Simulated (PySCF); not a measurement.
**SiNH5: frequency calculation**

The run: frequency calculation of SiNH5. Method and program: RKS PBE0-D4/def2-TZVP, density fitting (PySCF 2.14.0).

The geometry comes from this level: PBE0-D4/def2-TZVP.

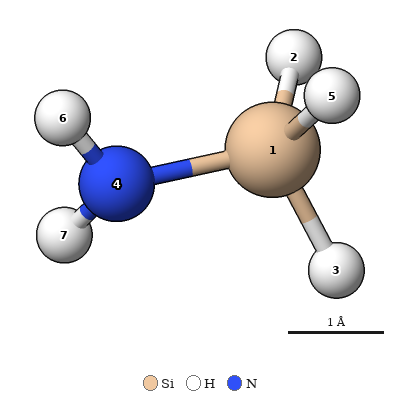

The input geometry (ball-and-stick view, seen at a tilt; atoms are numbered from 1 in the order of the input). Bond lengths as drawn: H–N 1.01 Å, H–Si 1.49 Å and N–Si 1.72 Å.

Results in brief

| quantity | value |
| --- | --- |
| outcome | converged |
| total energy | −9445.3261 eV |
| hardware | 4 threads of Intel Xeon @ 2.50GHz, 180 GiB of memory available, shared host |
| wall time | 2 min (CPU time 5.9 min) |
| peak memory | 1.3 GiB |

The input
```python
import json, numpy as np
from pyscf import gto, scf, dft, mp, cc
EV, BOHR = 27.211386245988, 0.529177210903
mol = gto.M(atom="""
Si -1.003530 -0.810222 0.829268
H -0.562908 -2.234389 0.728269
H -2.423727 -0.818415 1.266045
N -0.897546 0.115273 -0.616755
H -0.148716 -0.154326 1.852415
H 0.006249 0.393291 -0.964023
H -1.528320 -0.074868 -1.378733
""", basis="def2-tzvp", charge=0, spin=0, max_memory=8670, verbose=0)
def mean_field(mol, dm=None):
    mf = dft.RKS(mol, xc="pbe0").density_fit()
    mf.conv_tol = 1e-9; mf.grids.level = 4
    mf.kernel(dm0=dm)
    if not mf.converged: mf = mf.newton().run(mf.mo_coeff, mf.mo_occ)
    assert mf.converged
    return mf
def d4(mol):
    from pyscf.dispersion.dftd4 import DFTD4Dispersion
    real = gto.M(atom=[(mol.atom_pure_symbol(i), mol.atom_coord(i)) for i in range(7)], unit='B', charge=mol.charge, spin=None, basis='def2-svp', verbose=0)
    r = DFTD4Dispersion(real, xc="pbe0", atm=True).get_dispersion(grad=True); return r["energy"], r["gradient"]
def energy_and_gradient(mol, dm=None):
    mf = mean_field(mol, dm); e, g = d4(mol)
    return mf, (mf.e_tot + e) * EV, (mf.nuc_grad_method().kernel()[:7] + g) * EV / BOHR
out = {}
from pyscf.hessian import thermo
mf = mean_field(mol); n = mol.natm; h = mf.Hessian().kernel(); x0 = mol.atom_coords()
for i in range(n):
    for a in range(3):
        g = []
        for s in (1, -1):
            x = x0.copy(); x[i, a] += s * 0.005; g.append(d4(mol.set_geom_(x, unit='B', inplace=False))[1])
        h[i, :, a, :] += (g[0] - g[1]) / 0.01
for i in range(n): h[i, i] -= h[i].sum(0)  # translational sum rule: the analytic Hessian lacks the grid's response
w = thermo.harmonic_analysis(mol, h, imaginary_freq=False)['freq_wavenumber']; r = w[w > 0] * 1.239842e-4; T = [298.15, 498.15, 698.15, 898.15]
print("Vibrations: " + " ".join(f"{a:.2f}" for a in w) + f" cm⁻¹, zero-point energy {r.sum() / 2:.6f} eV")
A = [r.sum() / 2 + 8.617333e-5 * t * np.log(1 - np.exp(-r / 8.617333e-5 / t)).sum() for t in T]
out.update(energy=(mf.e_tot + d4(mol)[0]) * EV, converged=True, hessian=(h.transpose(0, 2, 1, 3).reshape(3 * n, -1) * EV / BOHR**2).round(5).tolist(), temperatures=T, free_energy=A)
out['s2'] = mf.spin_square()[0]; out['nelec'] = mol.nelec
print(f"Total energy {out['energy']:.6f} eV, <S^2> {out['s2']:.4f}")
json.dump(out, open("out.json", "w"), default=float)
```

Launch command:
```bash
OMP_NUM_THREADS=4 python run.py
```

What the program printed
```
Vibrations: 175.72 388.48 625.11 701.46 851.93 916.25 923.74 977.60 984.11 1585.24 2174.33 2226.33 2230.41 3602.97 3694.90 cm⁻¹, zero-point energy 1.367457 eV
Total energy -9445.326066 eV, <S^2> 0.0000
```

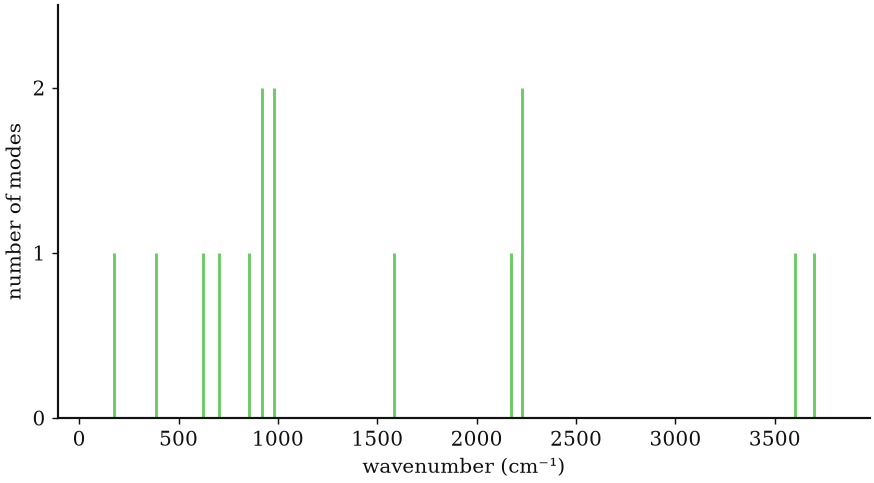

Harmonic vibrational wavenumbers from the force constants; neighbouring modes closer than 16 cm⁻¹ are counted in one stick. 15 modes from 176 to 3695 cm⁻¹, none imaginary.
